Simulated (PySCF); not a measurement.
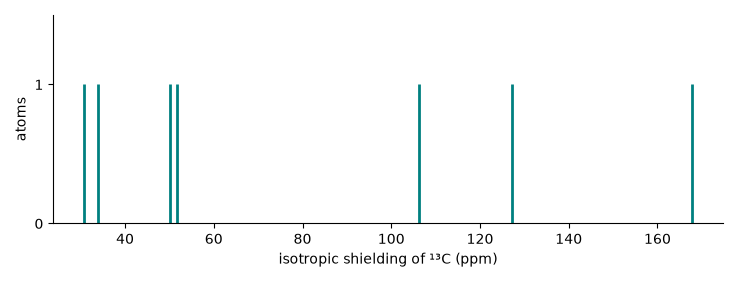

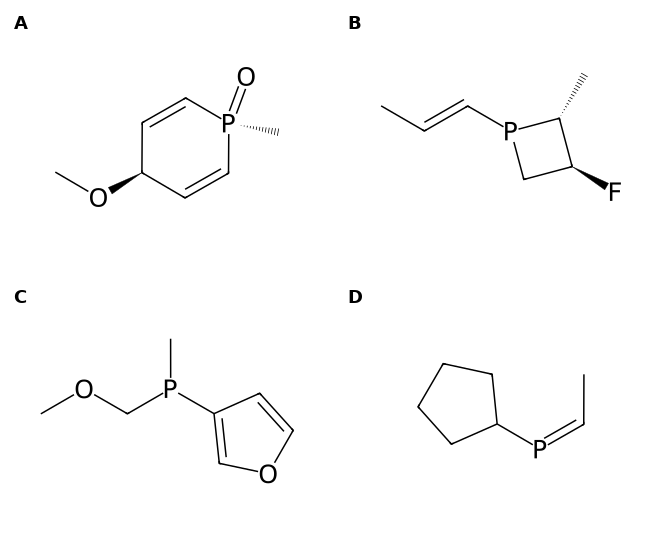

The sticks are computed shieldings of one of the molecules, for one fixed geometry (GFN2-xTB) with near-equal lines merged to their mean. Low shielding means a high chemical shift. Method: GIAO PBE0/pcSseg-1 NMR shielding, non-relativistic, gas phase (PySCF 2.14.0).

Which molecule gives this pattern?

Answer. A, `CO[C@H]1C=C[P@@](C)(=O)C=C1`. Its 7 C atoms give lines at 30.7, 33.8, 50.2, 51.6, 106.2, 127.2, 167.8 ppm.

The geometry is semi-empirical. Around P such bond lengths and angles can be off by a tenth of an ångström or more and by several degrees, and values that hang on the shape move with them.

Timing: 4 timed runs behind this (PBE0/pcSseg-1 NMR shielding; inputs of 21 atoms) took 1.9 to 3 min of wall time each, on one thread (processor not recorded).
